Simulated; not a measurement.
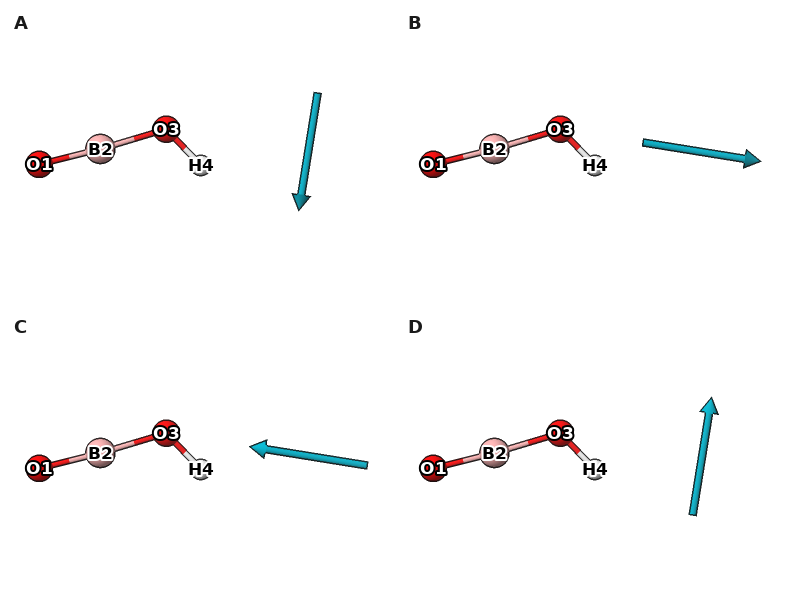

The same molecule four times, each with an arrow. Computed geometry: PBE0-D4/def2-TZVP optimisation. No frequency run is at hand to confirm it as a minimum. Method: RKS PBE0-D4/def2-TZVP.

**Which arrow points along the dipole moment, from the negative to the positive end?**

B. The dipole moment is 3.87 D; it points from the side of O1 to the side of H4 (the outermost atoms at the two ends).

The PBE0-D4/def2-TZVP run behind this (4 atoms in its input) took 9 s of wall time on 2 threads of Intel Xeon Platinum 8259CL. The host was shared with other jobs. The program was a development build.
